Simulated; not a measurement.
# V(100) with 4 thermally displaced layers, 2x2: scattering by thermal displacements, part 3 of 3

How much do lattice vibrations at 80 K scatter the electrons of V? Layers with random displacements are laid between perfect leads, and the resistance is followed against their length.

unnamed code; plane-wave DFT, PBE, PAW files; ballistic transport by layer matching (Landauer), zero bias; PAW set soft_1.

So far, open channels per spin nearest the Fermi level: step 2 (with 4 displaced layers) 10.0.

## Step 4: With 12 displaced layers

System of this step: V(100) with 12 thermally displaced layers, 2x2. The cell holds 88 atoms: 88 V. Its edges and angles: a = 6.052 Å, b = 6.052 Å, c = 33.286 Å, α = 90.0°, β = 90.0°, γ = 90.0°. It derives from V. Regions: lead, 40 atoms (40 V); scattering region, 48 atoms (48 V). The structure is stacked along c, and the current runs across the ab planes.

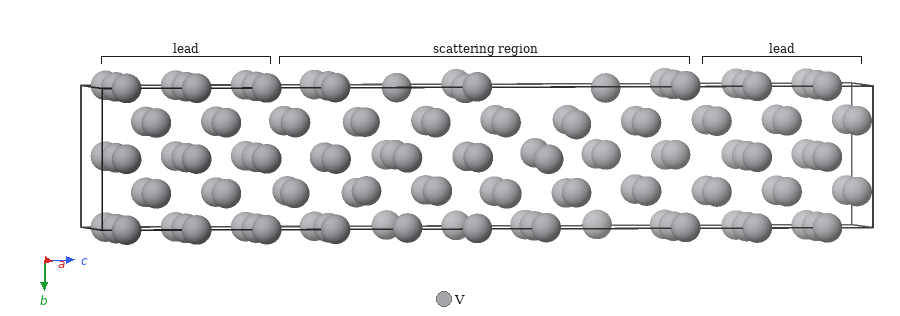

The cell of this step (vanadium grey). Some periodic images of atoms are drawn too.

File input.yaml:

```yaml
crystal:
  lattice:
    - [6.052, 0.0, 0.0]
    - [0.0, 6.052, 0.0]
    - [0.0, 0.0, 33.286]
  atoms:
    - { symbol: V, position: [0.0, 0.0, 0.0227272727] }
    - { symbol: V, position: [0.0, 0.5, 0.0227272727] }
    - { symbol: V, position: [0.5, 0.0, 0.0227272727] }
    - { symbol: V, position: [0.5, 0.5, 0.0227272727] }
    - { symbol: V, position: [0.25, 0.25, 0.0681818182] }
    - { symbol: V, position: [0.25, 0.75, 0.0681818182] }
    - { symbol: V, position: [0.75, 0.25, 0.0681818182] }
    - { symbol: V, position: [0.75, 0.75, 0.0681818182] }
    - { symbol: V, position: [0.0, 0.0, 0.1136363636] }
    - { symbol: V, position: [0.0, 0.5, 0.1136363636] }
    - { symbol: V, position: [0.5, 0.0, 0.1136363636] }
    - { symbol: V, position: [0.5, 0.5, 0.1136363636] }
    - { symbol: V, position: [0.25, 0.25, 0.1590909091] }
    - { symbol: V, position: [0.25, 0.75, 0.1590909091] }
    - { symbol: V, position: [0.75, 0.25, 0.1590909091] }
    - { symbol: V, position: [0.75, 0.75, 0.1590909091] }
    - { symbol: V, position: [0.0, 0.0, 0.2045454545] }
    - { symbol: V, position: [0.0, 0.5, 0.2045454545] }
    - { symbol: V, position: [0.5, 0.0, 0.2045454545] }
    - { symbol: V, position: [0.5, 0.5, 0.2045454545] }
    - { symbol: V, position: [0.252591447, 0.247088092, 0.2471948723] }
    - { symbol: V, position: [0.2491163614, 0.7434792242, 0.2515933635] }
    - { symbol: V, position: [0.7476572017, 0.2506772459, 0.2487467349] }
    - { symbol: V, position: [0.7458572568, 0.7499064308, 0.2478089032] }
    - { symbol: V, position: [0.0024394955, 0.9991394227, 0.2937054743] }
    - { symbol: V, position: [0.9805428404, 0.5041624554, 0.2950155753] }
    - { symbol: V, position: [0.4956999762, 0.9980840483, 0.2981340534] }
    - { symbol: V, position: [0.4995959586, 0.5007027528, 0.2932609444] }
    - { symbol: V, position: [0.2633650654, 0.2574436934, 0.3424829408] }
    - { symbol: V, position: [0.2503867748, 0.7574369336, 0.3414562795] }
    - { symbol: V, position: [0.7549748788, 0.2487652397, 0.3387349391] }
    - { symbol: V, position: [0.7583472225, 0.7343014333, 0.3405551571] }
    - { symbol: V, position: [0.9983406838, 0.9915391468, 0.3872680625] }
    - { symbol: V, position: [0.9983747004, 0.4964556333, 0.3871304619] }
    - { symbol: V, position: [0.4961334553, 0.0112689662, 0.3868820724] }
    - { symbol: V, position: [0.4961516779, 0.484225938, 0.3844345521] }
    - { symbol: V, position: [0.2588175925, 0.249589443, 0.4314005402] }
    - { symbol: V, position: [0.2633319034, 0.7395937082, 0.4309542702] }
    - { symbol: V, position: [0.7461658378, 0.2547570268, 0.4308393922] }
    - { symbol: V, position: [0.7450232652, 0.7369772246, 0.4328940549] }
    - { symbol: V, position: [0.0065403082, 0.9961350966, 0.4775136722] }
    - { symbol: V, position: [0.9895126023, 0.4961721216, 0.4793053612] }
    - { symbol: V, position: [0.5011012002, 0.0187442645, 0.4761115287] }
    - { symbol: V, position: [0.5047079192, 0.4984138371, 0.4781073727] }
    - { symbol: V, position: [0.2499414933, 0.2454469304, 0.5214474396] }
    - { symbol: V, position: [0.274875135, 0.74937249, 0.5197524696] }
    - { symbol: V, position: [0.7447378231, 0.2555010201, 0.5219897036] }
    - { symbol: V, position: [0.7610374682, 0.7581325811, 0.522502556] }
    - { symbol: V, position: [0.9961688537, 0.9918479253, 0.5671492882] }
    - { symbol: V, position: [0.9880482082, 0.509771416, 0.5705282822] }
    - { symbol: V, position: [0.4898087966, 0.99041286, 0.5655730627] }
    - { symbol: V, position: [0.4921801315, 0.4747979057, 0.5664968272] }
    - { symbol: V, position: [0.2605220349, 0.2471955161, 0.6148969723] }
    - { symbol: V, position: [0.2460329336, 0.7642845114, 0.6139302327] }
    - { symbol: V, position: [0.7469007682, 0.2707081315, 0.6131577309] }
    - { symbol: V, position: [0.740092064, 0.7516381208, 0.6135790776] }
    - { symbol: V, position: [0.0086512229, 0.9925226701, 0.6602779578] }
    - { symbol: V, position: [0.0069184537, 0.4945829705, 0.6593317125] }
    - { symbol: V, position: [0.4932600067, 0.0190318308, 0.6580522234] }
    - { symbol: V, position: [0.496324151, 0.4913527244, 0.658580341] }
    - { symbol: V, position: [0.2499523271, 0.2562291681, 0.7036449175] }
    - { symbol: V, position: [0.2484927929, 0.7385078467, 0.7033249425] }
    - { symbol: V, position: [0.7723582073, 0.2584477347, 0.7033927655] }
    - { symbol: V, position: [0.7391495309, 0.7420849759, 0.7045134581] }
    - { symbol: V, position: [0.0002817508, 0.9939609105, 0.7481021568] }
    - { symbol: V, position: [0.0115399326, 0.5036645799, 0.7494474697] }
    - { symbol: V, position: [0.4982097484, 0.9957038539, 0.7456690001] }
    - { symbol: V, position: [0.5009383787, 0.4913145409, 0.748520927] }
    - { symbol: V, position: [0.25, 0.25, 0.7954545455] }
    - { symbol: V, position: [0.25, 0.75, 0.7954545455] }
    - { symbol: V, position: [0.75, 0.25, 0.7954545455] }
    - { symbol: V, position: [0.75, 0.75, 0.7954545455] }
    - { symbol: V, position: [0.0, 0.0, 0.8409090909] }
    - { symbol: V, position: [0.0, 0.5, 0.8409090909] }
    - { symbol: V, position: [0.5, 0.0, 0.8409090909] }
    - { symbol: V, position: [0.5, 0.5, 0.8409090909] }
    - { symbol: V, position: [0.25, 0.25, 0.8863636364] }
    - { symbol: V, position: [0.25, 0.75, 0.8863636364] }
    - { symbol: V, position: [0.75, 0.25, 0.8863636364] }
    - { symbol: V, position: [0.75, 0.75, 0.8863636364] }
    - { symbol: V, position: [0.0, 0.0, 0.9318181818] }
    - { symbol: V, position: [0.0, 0.5, 0.9318181818] }
    - { symbol: V, position: [0.5, 0.0, 0.9318181818] }
    - { symbol: V, position: [0.5, 0.5, 0.9318181818] }
    - { symbol: V, position: [0.25, 0.25, 0.9772727273] }
    - { symbol: V, position: [0.25, 0.75, 0.9772727273] }
    - { symbol: V, position: [0.75, 0.25, 0.9772727273] }
    - { symbol: V, position: [0.75, 0.75, 0.9772727273] }
kpoints:
  mp_grid: { grid: [4, 4, 1] }
hamiltonian:
  xc: pbe
  pseudopotentials: { kind: paw, paw: { folder: soft_1 } }
scf:
  occupations: { method: fermi_dirac, width: 0.1 }
output:
  transmission: { leads: [[0, 4]], kmesh: [8, 8], e_range: [-0.05, 0.05], de: 0.05 }
  write_potential: true
  write_density: true
  volumetric_format: npy
```

Run with:

```
dft run input.yaml --threads 4 --pin off --max-ram 15360MiB --backend cpu --events-out ev --progress --plain --runs-dir out
```

Numbers of over 12 decimals in the logs are rounded to 6 here.

The log of the run:

```text
[...]
Crystal: 88 atoms, lattice volume = 1219.156 Å³
Basis set: ecut = 420 eV, 23843 PW (Γ)
Bands: 687, of which v1, the nominal top of the filled ones, is band 572 counted from 1 (571 counted from 0)
Symmetry: 1 space group operations
[...]
k-points: 10 of 16 (time reversal used)
[...]
SCF iter   1: F=—  HF=-256315.867787 eV  |F-HF|=—  |Δ(HF+E_count)|=         —  Δρ=8.27e-2  dr2=9.79e1  ethr=3.10e-3  ⟨swp⟩=6.3  Hψ=25229  notcnv=0
[...]
SCF iter  10: F=-256293.048612 eV  HF=-256293.048612 eV  |F-HF|=3.97e-8  |Δ(HF+E_count)|=   2.11e-8  Δρ=1.67e-6  dr2=4.17e-8  ethr=8.74e-12  ⟨swp⟩=9.8  Hψ=17107  notcnv=0
SCF 1 converged in 10 iterations: F = -256293.048612 eV  dr2 = 4.17e-8
[...]
transmission: 150 of 1428 steps passed
transmission: 294 of 1428 steps passed
[...]
transmission: 1428 of 1428 steps passed
SCF converged after 10 iterations
Free energy (F): -256293.048612 eV
[...]
Internal energy: -256288.003110 eV  (E = F + TS)
E sigma→0 (E₀):  -256290.525861 eV
Entropy (-TS):   -5.045502 eV (-57.335 meV/atom)
Fermi energy:    16.058250 eV
[...]
--- Band table (eV; the first three rows and the last of 10) ---
  k-point 0: bands = [... 568 lower, 16.4925, 16.5047, 16.5081, 16.5186, 16.5269, 16.5297, 16.5410, 16.5433, ... 111 higher]
  k-point 1: bands = [... 568 lower, 16.2622, 16.2777, 16.2864, 16.2996, 16.3101, 16.3149, 16.3287, 16.3335, ... 111 higher]
  k-point 2: bands = [... 568 lower, 15.9502, 15.9602, 15.9827, 15.9999, 16.0012, 16.0126, 16.0373, 16.0424, ... 111 higher]
  k-point 9: bands = [... 568 lower, 15.5897, 15.5945, 15.5968, 15.6010, 15.6125, 15.6164, 15.6247, 15.6306, ... 111 higher]
--- Transmission ---
  basis      : 325 plane waves across, 42 finite elements along
  points     : 34, standing for a mesh of 8 x 8
[...]
channels       : 1.004688e1 a spin
[...]
junction   : crystal 0 to crystal 0, 0.70 to 32.47 Å
    transmission   : 6.440649e0 a spin
[...]
```

The job ended after 31 min (4 threads of Arm Neoverse V1, shared host; peak memory 7.2 GiB).

This step gave:

```yaml
free_energy: -256293.0486 eV
energy_at_zero_smearing: -256290.5259 eV
transmission_per_spin_nearest_the_fermi_level: 6.441
step_of_the_lead_s_potential: 1.8 meV
```

Per spin. The transmission, zone mean by energy, zero at the Fermi level:

| energy (eV) | transmission, zone mean |
| --- | --- |
| -0.0500 | 6.53 |
| 0.0000 | 6.44 |
| 0.0500 | 6.11 |

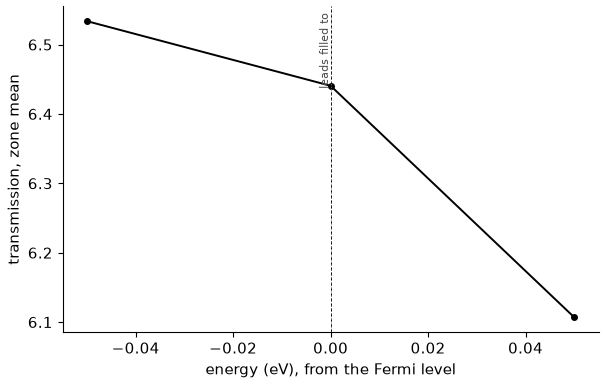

Transmission, zone mean against energy.

Over the solved energies the transmission per spin lies between 6.11 and 6.53, out of 9.90 channels of the lead on average (up to 10.4).

## Step 5: Resistance against length

This step: plane-wave DFT, PBE, PAW files; ballistic transport by layer matching (Landauer), zero bias; resistivity from the slope of the area resistance; PAW set soft_1.

Numbers from this step:

```yaml
resistivity: 14.91 µΩ cm
intercept: -0.004982 fΩ m²
scatter_about_the_fit: 1.29e-5 fΩ m²
```

Resistance, by row:

| run | length (Å) | T | channels N | RA (fΩ m²) |
| --- | --- | --- | --- | --- |
| n4 | 6.052 | 8.461 | 9.984 | 0.08526 |
| n8 | 12.1 | 7.239 | 9.901 | 0.1755 |
| n12 | 18.16 | 6.36 | 9.901 | 0.2658 |

The area resistance by length of the displaced region:

| length of the displaced region (Å) | area resistance (fΩ m²) |
| --- | --- |
| 6.05 | 0.0853 |
| 12.10 | 0.176 |
| 18.16 | 0.266 |

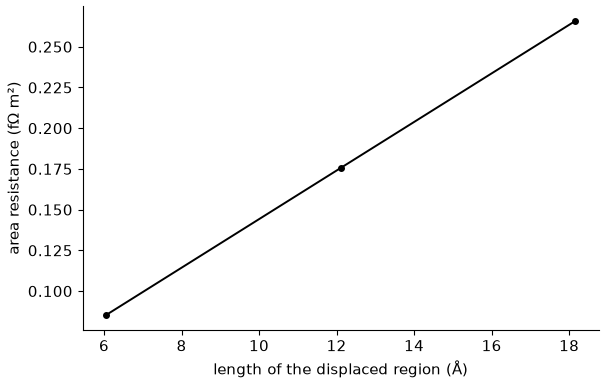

Area resistance against length of the displaced region.

The area resistance goes from 0.085 to 0.27 fΩ m² between 6.1 and 18.2 Å, a slope of 15 µΩ cm.

By hand from the end points: (0.2658 − 0.08526) fΩ m² / (18.16 − 6.05) Å = 15 µΩ cm, since 1 fΩ m² per Å is 1000 µΩ cm.

## Step 6: Summary of results

```json
{
 "resistivity from the slope": "14.9 µΩ cm",
 "area resistance over 6.05 Å": "0.0853 fΩ m²",
 "area resistance over 12.1 Å": "0.176 fΩ m²",
 "area resistance over 18.2 Å": "0.266 fΩ m²"
}
```

What this shows: The slope gives 15 µΩ cm. The points scatter by 1.3e-5 fΩ m² about the line, with one random draw a length in a 2x2 cell, so the slope is a rough value. The mean square of the displacements drawn is 0.78, 0.99 and 1.2 of the nominal one at the three lengths; with each resistance scaled back by that, the slope is 9.6 µΩ cm, the value used below. Read with a model of isotropic scattering on a spherical Fermi surface and the lead's 2.1×10¹⁵ S/m², this slope means a mean free path near 40 Å; over these lengths the model's slope is 1.09 times its bulk resistivity, which would be 8.8 µΩ cm. This far under the Debye temperature the model doesn't describe a real metal: frozen displacements count zero-point motion as scattering and turn electrons through all angles, while in the metal the short-wave phonons freeze out. The measured value is 2.41 µΩ cm (CRC Handbook of Chemistry and Physics, 84th ed., 2003, Electrical Resistivity of Pure Metals); the scaled slope is 4.0 times that and the corrected value 3.7: clearly high.

[Logs are printed without paths, hosts, clocks, repeated set-up lines and the standing remarks that a program may print on its own settings, such as how far it seeks lower states.]

[Hosts, paths, dates, database ids (printed as entryN), source tags and the programs' standing remarks are cut or masked in the printed files.]
